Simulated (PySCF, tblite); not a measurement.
# C₄H₁₀NP: protonation

What do calculations give for the protonation of C₄H₁₀NP (`C=CP(C)(C)=N`)?

Computed with tblite 0.8.0 and PySCF 2.14.0 and routines of our own; the level stands in each step. Atoms count from 0.

### Step 1. The system as given

16 atoms, charge 0, multiplicity 1; geometry from: start built from the parent or by distance geometry.

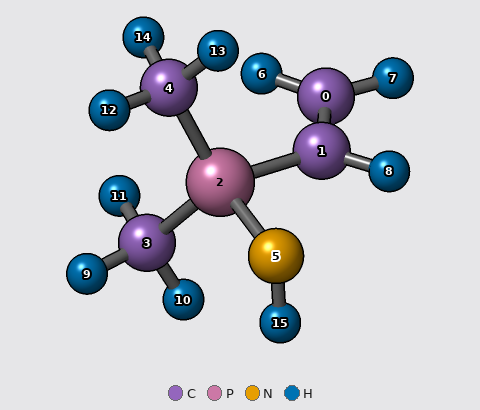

The starting geometry (carbon purple, phosphorus pink, nitrogen amber, hydrogen blue).

### Step 2. Geometry optimisation with GFN2-xTB

The job: settings as JSON, then the geometry in Å.

```
{"job": {"kind": "relax", "xc": "GFN2-xTB", "basis": "xTB"}, "charge": 0, "multiplicity": 1}
C      1.540900    -0.609700     1.414100
C      0.930100     0.483900     0.858200
P     -0.249900     0.368600    -0.342000
C     -1.618700    -0.591400     0.164200
C      0.453300    -0.110800    -1.852900
N     -0.585700     2.041200    -0.261000
H      1.245000    -1.592100     1.083100
H      2.294100    -0.487500     2.189600
H      1.276400     1.441500     1.241000
H     -2.456800    -0.541200    -0.518100
H     -1.995900    -0.295200     1.157400
H     -1.342800    -1.667300     0.258100
H     -0.277200    -0.026000    -2.665500
H      1.325300     0.515000    -2.130500
H      0.789500    -1.129200    -1.825900
H     -1.342800     2.218000     0.433500
```

On the command line:

```console
> OMP_NUM_THREADS=1 python redox_run.py task.json out
```

One launch serves the whole session: the jobs run in the order shown.

Output:

```text
step      E/eV     max force
  0    -516.75619    8.660
  1    -517.82467    4.625
  2    -517.97275    2.402
  3    -518.07229    1.342
  4    -518.15670    0.846
  5    -518.21498    0.812
  6    -518.26713    0.710
  7    -518.31489    0.545
  8    -518.35661    0.542
  9    -518.38145    0.377
 10    -518.39677    0.266
 11    -518.40769    0.266
 12    -518.41678    0.268
 13    -518.42464    0.211
 14    -518.43175    0.193
 15    -518.43873    0.219
 16    -518.44572    0.218
 17    -518.45220    0.235
 18    -518.45733    0.201
 19    -518.46109    0.168
 20    -518.46461    0.156
 21    -518.46859    0.172
 22    -518.47220    0.142
 23    -518.47457    0.102
 24    -518.47600    0.090
 25    -518.47712    0.097
 26    -518.47810    0.096
 27    -518.47877    0.066
 28    -518.47913    0.049
 29    -518.47942    0.064
 30    -518.47982    0.081
 31    -518.48035    0.083
 32    -518.48095    0.068
 33    -518.48152    0.058
 34    -518.48211    0.083
 35    -518.48270    0.097
 36    -518.48316    0.070
 37    -518.48337    0.030
 38    -518.48348    0.028
 39    -518.48359    0.039
 40    -518.48374    0.053
 41    -518.48387    0.041
 42    -518.48394    0.015
 43    -518.48396    0.013
 44    -518.48399    0.020
 45    -518.48404    0.033
 46    -518.48411    0.040
 47    -518.48419    0.033
 48    -518.48426    0.018
 49    -518.48434    0.021
 50    -518.48443    0.031
 51    -518.48453    0.038
 52    -518.48464    0.030
 53    -518.48474    0.026
 54    -518.48484    0.030
 55    -518.48498    0.029
 56    -518.48510    0.029
 57    -518.48518    0.018
 58    -518.48522    0.017
 59    -518.48526    0.016
 60    -518.48532    0.024
 61    -518.48539    0.023
 62    -518.48547    0.020
 63    -518.48556    0.023
 64    -518.48570    0.030
 65    -518.48592    0.047
 66    -518.48623    0.051
 67    -518.48655    0.040
 68    -518.48677    0.030
 69    -518.48690    0.028
 70    -518.48706    0.034
 71    -518.48733    0.040
 72    -518.48775    0.058
 73    -518.48725    0.107
 74    -518.48834    0.058
 75    -518.48865    0.060
 76    -518.48860    0.161
 77    -518.49022    0.058
 78    -518.49079    0.063
 79    -518.48985    0.221
 80    -518.49260    0.066
 81    -518.49315    0.062
 82    -518.49414    0.117
 83    -518.49481    0.075
 84    -518.49591    0.043
 85    -518.49707    0.056
 86    -518.49771    0.095
 87    -518.49827    0.063
 88    -518.49966    0.076
 89    -518.50065    0.131
 90    -518.50149    0.130
 91    -518.50228    0.111
 92    -518.50218    0.300
 93    -518.50441    0.069
 94    -518.50539    0.063
 95    -518.50678    0.055
 96    -518.50731    0.057
 97    -518.50830    0.051
 98    -518.50880    0.043
 99    -518.50924    0.076
100    -518.50972    0.084
101    -518.51031    0.078
102    -518.51142    0.060
103    -518.51248    0.059
104    -518.51439    0.102
105    -518.51761    0.111
106    -518.50748    0.542
107    -518.51914    0.266
108    -518.51921    0.236
109    -518.52079    0.099
110    -518.52188    0.071
111    -518.52269    0.081
112    -518.52402    0.061
113    -518.52560    0.121
114    -518.52639    0.094
115    -518.52704    0.148
116    -518.52762    0.095
117    -518.52831    0.097
118    -518.53097    0.202
119    -518.53212    0.091
120    -518.53357    0.067
121    -518.53464    0.096
122    -518.53525    0.063
123    -518.53583    0.062
124    -518.53654    0.084
125    -518.53702    0.083
126    -518.53797    0.072
127    -518.53867    0.085
128    -518.53927    0.070
129    -518.53965    0.066
130    -518.54016    0.052
131    -518.54057    0.028
132    -518.54079    0.030
133    -518.54092    0.027
134    -518.54106    0.024
135    -518.54120    0.030
136    -518.54131    0.030
137    -518.54137    0.027
138    -518.54143    0.019
139    -518.54147    0.013
140    -518.54151    0.013
141    -518.54153    0.013
142    -518.54155    0.012
143    -518.54158    0.011
144    -518.54160    0.012
145    -518.54161    0.010
146    -518.54162    0.006
```

Step by step: (not every step is listed)

```
step  energy from step 0 (eV)  largest force (eV/Å)
   0                   0.0000                8.6596
   1                  -1.0685                4.6252
   2                  -1.2166                2.4020
   3                  -1.3161                1.3420
   4                  -1.4005                0.8456
   5                  -1.4588                0.8119
   6                  -1.5109                0.7101
   7                  -1.5587                0.5447
   8                  -1.6004                0.5421
  21                  -1.7124                0.1720
  34                  -1.7259                0.0827
  47                  -1.7280                0.0326
  60                  -1.7291                0.0238
  73                  -1.7311                0.1069
  86                  -1.7415                0.0949
  99                  -1.7531                0.0764
 112                  -1.7678                0.0608
 125                  -1.7808                0.0829
 138                  -1.7852                0.0188
 141                  -1.7853                0.0129
 142                  -1.7854                0.0121
 143                  -1.7854                0.0107
 144                  -1.7854                0.0121
 145                  -1.7854                0.0103
 146                  -1.7854                0.0064
```

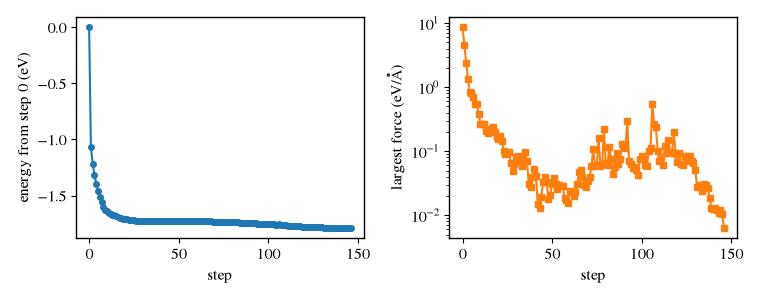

Energy and force, step by step.

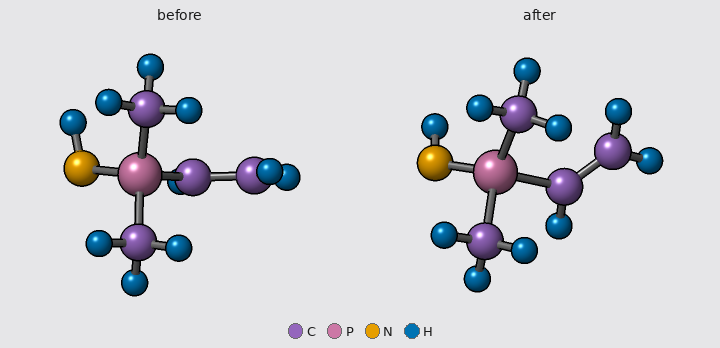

Before and after, at one scale.

Close pairs (by a distance rule), those that changed most:

```
  bond  before (Å)  after (Å)  change (Å)
 P2–N5       1.708      1.560      -0.148
 C1–P2       1.687      1.824      +0.137
 P2–C3       1.747      1.850      +0.103
 P2–C4       1.734      1.816      +0.082
 C0–C1       1.370      1.322      -0.048
N5–H15       1.042      1.010      -0.032
C3–H11       1.115      1.087      -0.028
C4–H13       1.109      1.088      -0.021
```

The end geometry stands in the next job.

### Step 3. Harmonic vibrations with GFN2-xTB

The job: settings as JSON, then the geometry in Å.

```
{"job": {"kind": "ir", "xc": "GFN2-xTB", "basis": "xTB"}, "charge": 0, "multiplicity": 1}
C      1.245907    -0.485751     1.845878
C      1.197074     0.246633     0.745834
P     -0.260683     0.524546    -0.314802
C     -1.420535    -0.851697     0.112308
C      0.319483     0.114599    -1.986252
N     -0.808367     1.982721    -0.391547
H      0.425146    -1.112566     2.153540
H      2.121430    -0.508374     2.476204
H      2.025700     0.890402     0.466677
H     -2.257479    -0.784234    -0.582350
H     -1.799924    -0.704368     1.122725
H     -0.949109    -1.827380     0.032124
H     -0.515380     0.261199    -2.668543
H      1.110906     0.813194    -2.249718
H      0.684110    -0.908762    -2.042659
H     -1.133476     2.367725     0.483914
```

Output:

```text
mode    cm-1     km/mol
  1      72.4      2.01
  2     126.9      2.05
  3     184.5      0.55
  4     193.8      0.24
  5     212.1      2.20
  6     242.7      5.65
  7     271.4     11.40
  8     281.1     12.90
  9     368.3      7.71
 10     415.6     84.87
 11     539.0     18.84
 12     623.6      3.82
 13     709.3     33.20
 14     744.4      8.99
 15     785.2     64.18
 16     791.7     15.70
 17     851.3     53.96
 18     868.5     90.03
 19     902.8     22.41
 20     933.1    175.76
 21     989.2     10.09
 22    1006.3     18.42
 23    1182.6    205.98
 24    1231.6     23.17
 25    1300.0     10.71
 26    1304.6     12.77
 27    1397.0      0.58
 28    1410.8      0.59
 29    1430.4      3.58
 30    1432.2      1.00
 31    1447.3      3.02
 32    1661.7      1.20
 33    2995.6      7.61
 34    2997.4      2.91
 35    3003.3     16.86
 36    3004.6      6.37
 37    3012.5     16.72
 38    3016.8      4.98
 39    3023.2     24.96
 40    3082.7     24.19
 41    3112.5     28.72
 42    3404.9      9.79
ZPE 338.333  H(298)-E 364.817  G(298)-E 252.781 kJ/mol  S 375.77 J/(mol K)
```

The strongest bands and the atoms that carry them (share of the mass-weighted mode):

```
cm⁻¹  km/mol                                  atoms
 416    84.9                               H15 82 %
 709    33.2             C3 23 %, P2 23 %, H13 12 %
 785    64.2   H15 19 %, P2 18 %, H10 16 %, C4 11 %
 851    54.0  H14 19 %, H12 15 %, H11 14 %, C4 11 %
 868    90.0  H13 24 %, C4 13 %, H14 11 %, H10 11 %
 933   175.8             H15 57 %, N5 13 %, P2 13 %
1183   206.0                       N5 54 %, P2 33 %
3112    28.7                       H6 78 %, H7 12 %
```

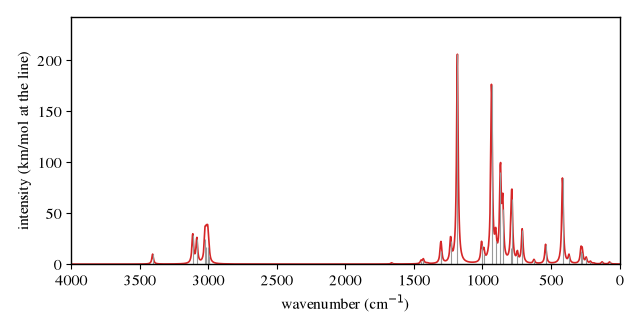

The infrared spectrum from these modes, unscaled. Lines are broadened to a width of 14 cm⁻¹ (Lorentzian).

### Step 4. Optimising the geometry at PBE0-D3(BJ)/def2-SVP

The job, as its differences from that of step 3:

```diff
@@ -1,2 +1,2 @@
-{"job": {"kind": "ir", "xc": "GFN2-xTB", "basis": "xTB"}, "charge": 0, "multiplicity": 1}
+{"job": {"xc": "PBE0", "basis": "def2-SVP", "d3": "d3bj", "grid": 1, "kind": "geom"}, "charge": 0, "multiplicity": 1}
 C      1.245907    -0.485751     1.845878
```

Output:

```text
step   0  E = -553.86790879  max force = 0.014947
step   1  E = -553.86964633  max force = 0.001960
step   2  E = -553.86970706  max force = 0.000511
step   3  E = -553.86973320  max force = 0.000601
step   4  E = -553.86975687  max force = 0.000541
step   5  E = -553.86976343  max force = 0.000251
optimisation converged
```

Run time: 1.8 min. Hardware: 1 thread of AMD EPYC, shared host; peak memory 0.63 GiB.

Along the way:

```
step  energy from step 0 (eV)  largest force component (eV/Å)
   0                   0.0000                          0.7686
   1                  -0.0473                          0.1008
   2                  -0.0489                          0.0263
   3                  -0.0496                          0.0309
   4                  -0.0503                          0.0278
   5                  -0.0505                          0.0129
```

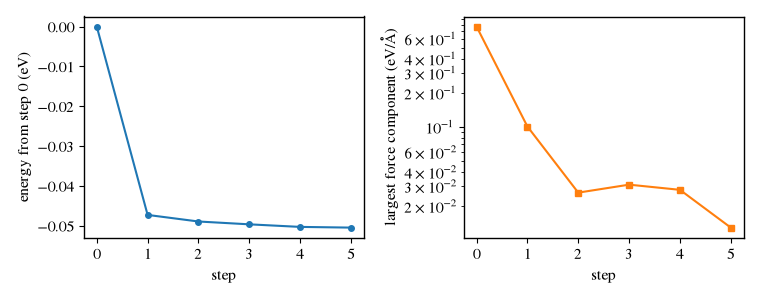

Energy and largest force along the relaxation.

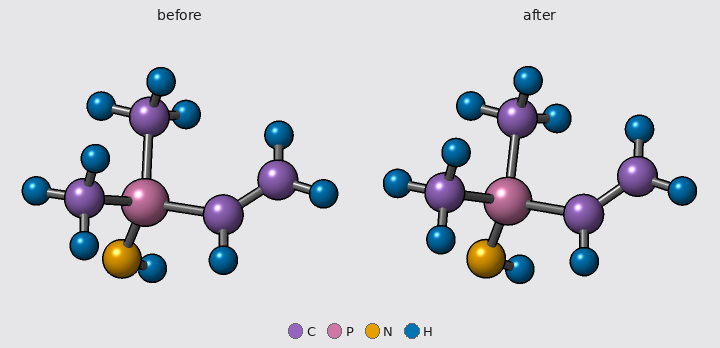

Before and after, at one scale.

Close pairs (by a distance rule), those that changed most:

```
  bond  before (Å)  after (Å)  change (Å)
 P2–C3       1.850      1.832      -0.018
 C0–H6       1.078      1.094      +0.017
 C0–H7       1.079      1.095      +0.016
C3–H11       1.087      1.100      +0.013
 P2–N5       1.560      1.573      +0.013
 C0–C1       1.322      1.335      +0.013
 C1–H8       1.086      1.098      +0.012
C4–H12       1.088      1.099      +0.011
```

The final coordinates are the input of the step that follows.

```
                         at the end point                value
  point group (found at 0.08 Å tolerance)                   C1
rotational constants (GHz, main isotopes)  3.659, 2.195, 2.114
                        dipole moment (D)                 3.37
```

### Step 5. Single point (C4H10NP): B3LYP-D3(BJ)/def2-TZVP

Geometry: PBE0-D3(BJ)/def2-SVP.

The job: settings as JSON, then the geometry in Å.

```
{"job": {"kind": "sp", "xc": "B3LYP", "basis": "def2-TZVP", "d3": "d3bj", "grid": 2}, "charge": 0, "multiplicity": 1}
C      1.375297    -0.577362     1.701109
C      1.230048     0.264392     0.674703
P     -0.276283     0.547717    -0.310730
C     -1.418742    -0.777497     0.230661
C      0.195254     0.086360    -1.994780
N     -0.809465     2.026528    -0.359569
H      0.584734    -1.270576     2.004230
H      2.297716    -0.608069     2.289555
H      2.043054     0.956493     0.419608
H     -2.316911    -0.707275    -0.399648
H     -1.720257    -0.597673     1.272974
H     -0.983919    -1.784020     0.142309
H     -0.684287     0.212931    -2.642135
H      0.976215     0.779427    -2.336651
H      0.561134    -0.948234    -2.045287
H     -1.056417     2.405159     0.553951
```

Output:

```text
coarse grid: 13232 points
cycle   1  E = -554.5475970870  dE =  5.611e-01  |g| = 7.583e-01  |ddm| = 2.878e+00
cycle   2  E = -554.2439403698  dE =  3.037e-01  |g| = 1.324e+00  |ddm| = 4.634e+00
cycle   3  E = -554.6611415140  dE = -4.172e-01  |g| = 2.856e-01  |ddm| = 4.105e+00
cycle   4  E = -554.6814983775  dE = -2.036e-02  |g| = 3.765e-02  |ddm| = 2.942e-01
cycle   5  E = -554.6818307562  dE = -3.324e-04  |g| = 8.798e-03  |ddm| = 3.668e-02
cycle   6  E = -554.6818467998  dE = -1.604e-05  |g| = 4.891e-03  |ddm| = 1.363e-02
cycle   7  E = -554.6818525325  dE = -5.733e-06  |g| = 1.454e-03  |ddm| = 3.785e-03
final grid: 121472 points
cycle   8  E = -554.6719514339  dE = -6.016e-05  |g| = 7.464e-03  |ddm| = 6.322e-02
cycle   9  E = -554.6719401682  dE =  1.127e-05  |g| = 1.020e-02  |ddm| = 1.621e-02
cycle  10  E = -554.6719637195  dE = -2.355e-05  |g| = 1.877e-03  |ddm| = 9.629e-03
cycle  11  E = -554.6719645859  dE = -8.664e-07  |g| = 3.099e-04  |ddm| = 1.520e-03
cycle  12  E = -554.6719646074  dE = -2.155e-08  |g| = 1.087e-04  |ddm| = 3.475e-04
cycle  13  E = -554.6719646098  dE = -2.344e-09  |g| = 5.461e-05  |ddm| = 1.783e-04
converged SCF energy = -554.6719646098
```

Wall time 64 s (1 thread of AMD EPYC, shared host); peak memory 0.74 GiB.

Orbitals, density, ELF and potential are computed afterwards from the orbital file.

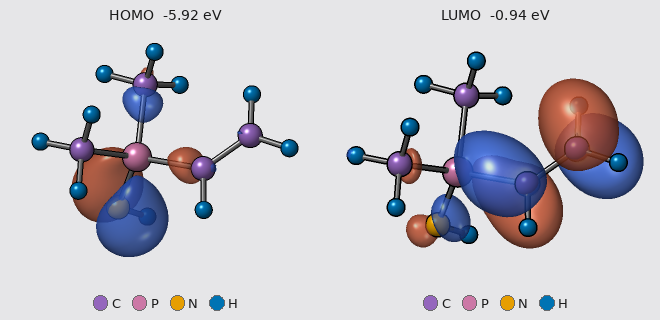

B3LYP/def2-TZVP orbitals near the gap, drawn at the value that encloses 70 % of each; the two colours are the two signs.

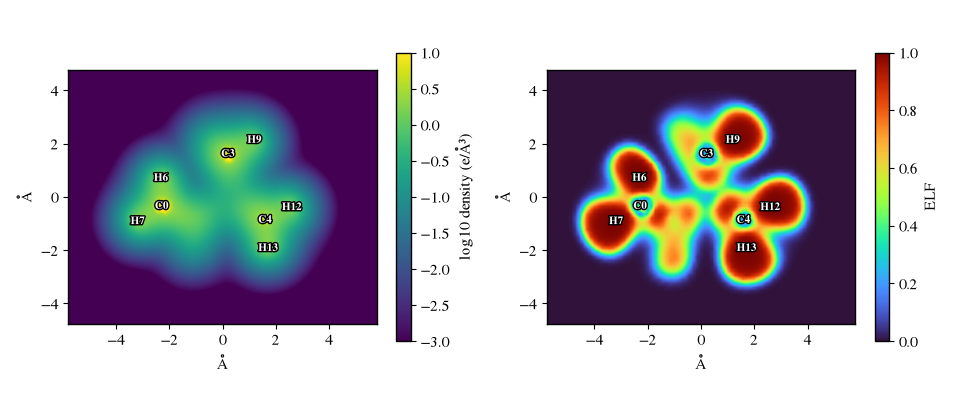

Density (left) and ELF (right) in a plane through or near 8 of the atoms.

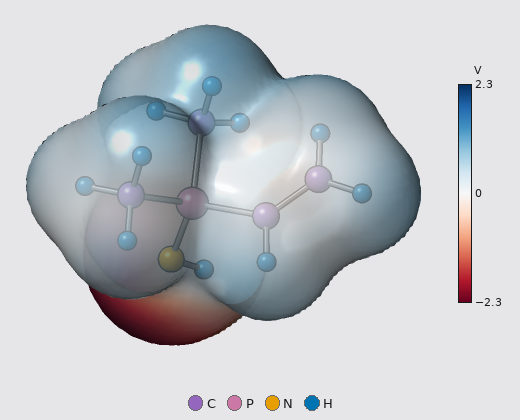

The potential that a unit positive charge feels on the 0.002 e/bohr³ surface, from -2.30 V near N5 to 1.08 V near H6.

### Step 6. Geometry optimisation with GFN2-xTB

This step treats C4H11NP+, `C=C[P+](C)(C)N`.

The job: settings as JSON, then the geometry in Å.

```
{"job": {"kind": "relax", "xc": "GFN2-xTB", "basis": "xTB"}, "charge": 1, "multiplicity": 1}
C      1.391500    -0.583500     1.695800
C      1.219300     0.273000     0.651700
P     -0.258800     0.540100    -0.307500
C     -1.421200    -0.762900     0.210100
C      0.192000     0.082500    -1.983400
N     -0.820500     2.024800    -0.368300
H      0.585200    -1.264700     1.993200
H      2.309200    -0.599100     2.294600
H      2.052100     0.949700     0.418400
H     -2.326300    -0.710000    -0.394300
H     -1.727200    -0.601600     1.266100
H     -0.992400    -1.790700     0.142200
H     -0.695500     0.215300    -2.625500
H      0.983600     0.777500    -2.345500
H      0.553700    -0.931300    -2.044800
H     -1.062800     2.407100     0.575000
H     -0.902400     2.561600    -1.247100
```

Output:

```text
step      E/eV     max force
  0    -521.57226    3.378
  1    -521.79734    1.513
  2    -521.86198    1.150
  3    -521.91489    0.537
  4    -521.93691    0.343
  5    -521.94927    0.210
  6    -521.95219    0.174
  7    -521.95852    0.202
  8    -521.96299    0.193
  9    -521.96576    0.116
 10    -521.96688    0.102
 11    -521.96782    0.125
 12    -521.96917    0.127
 13    -521.97103    0.146
 14    -521.97321    0.139
 15    -521.97546    0.121
 16    -521.97764    0.114
 17    -521.97961    0.122
 18    -521.98132    0.113
 19    -521.98302    0.099
 20    -521.98495    0.134
 21    -521.98719    0.152
 22    -521.98948    0.131
 23    -521.99139    0.096
 24    -521.99279    0.096
 25    -521.99394    0.114
 26    -521.99504    0.087
 27    -521.99590    0.130
 28    -521.99667    0.075
 29    -521.99744    0.086
 30    -521.99878    0.103
 31    -522.00017    0.102
 32    -522.00198    0.105
 33    -522.00346    0.112
 34    -522.00484    0.096
 35    -522.00626    0.108
 36    -522.00727    0.163
 37    -522.00864    0.109
 38    -522.00950    0.080
 39    -522.01118    0.083
 40    -522.01210    0.108
 41    -522.01375    0.162
 42    -522.01468    0.134
 43    -522.01568    0.096
 44    -522.01672    0.087
 45    -522.01729    0.160
 46    -522.01857    0.115
 47    -522.01915    0.096
 48    -522.02028    0.072
 49    -522.02132    0.096
 50    -522.02242    0.086
 51    -522.02314    0.070
 52    -522.02352    0.050
 53    -522.02398    0.056
 54    -522.02427    0.042
 55    -522.02444    0.038
 56    -522.02455    0.025
 57    -522.02470    0.039
 58    -522.02489    0.040
 59    -522.02509    0.046
 60    -522.02523    0.037
 61    -522.02534    0.025
 62    -522.02542    0.024
 63    -522.02549    0.025
 64    -522.02554    0.033
 65    -522.02560    0.019
 66    -522.02566    0.024
 67    -522.02573    0.021
 68    -522.02579    0.022
 69    -522.02585    0.020
 70    -522.02591    0.019
 71    -522.02598    0.020
 72    -522.02603    0.015
 73    -522.02606    0.014
 74    -522.02609    0.014
 75    -522.02613    0.019
 76    -522.02617    0.019
 77    -522.02620    0.013
 78    -522.02620    0.007
```

Along the way: (not every step is listed)

```
step  energy from step 0 (eV)  largest force (eV/Å)
   0                   0.0000                3.3782
   1                  -0.2251                1.5127
   2                  -0.2897                1.1496
   3                  -0.3426                0.5373
   4                  -0.3646                0.3426
   5                  -0.3770                0.2096
   6                  -0.3799                0.1743
   7                  -0.3863                0.2024
   8                  -0.3907                0.1932
  14                  -0.4009                0.1386
  20                  -0.4127                0.1336
  26                  -0.4228                0.0868
  32                  -0.4297                0.1051
  38                  -0.4372                0.0801
  44                  -0.4445                0.0867
  50                  -0.4502                0.0859
  56                  -0.4523                0.0250
  62                  -0.4532                0.0244
  68                  -0.4535                0.0217
  73                  -0.4538                0.0140
  74                  -0.4538                0.0136
  75                  -0.4539                0.0188
  76                  -0.4539                0.0188
  77                  -0.4539                0.0135
  78                  -0.4539                0.0066
```

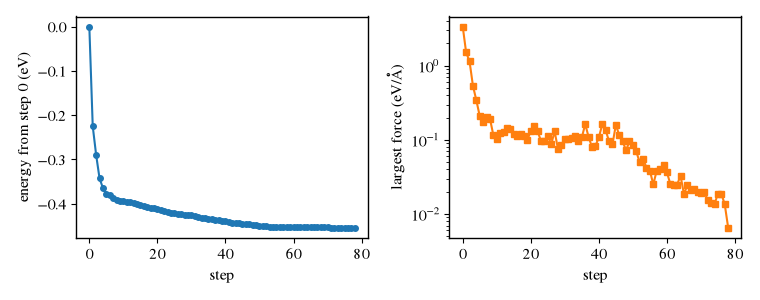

Energy and largest force along the relaxation.

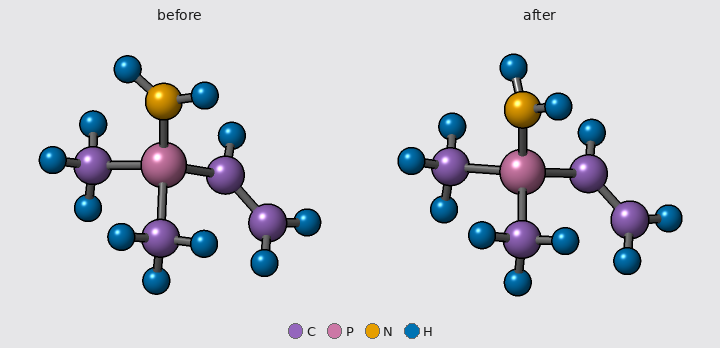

Before and after, at one scale.

Close pairs (by a distance rule), those that changed most:

```
  bond  before (Å)  after (Å)  change (Å)
 P2–N5       1.589      1.651      +0.063
 C0–C1       1.361      1.324      -0.038
N5–H15       1.046      1.013      -0.033
C3–H11       1.116      1.088      -0.027
 C1–P2       1.782      1.807      +0.025
C4–H13       1.114      1.090      -0.024
C3–H10       1.111      1.089      -0.022
N5–H16       1.033      1.013      -0.020
```

The end geometry stands in the next job.

[end of part 1 of 3]
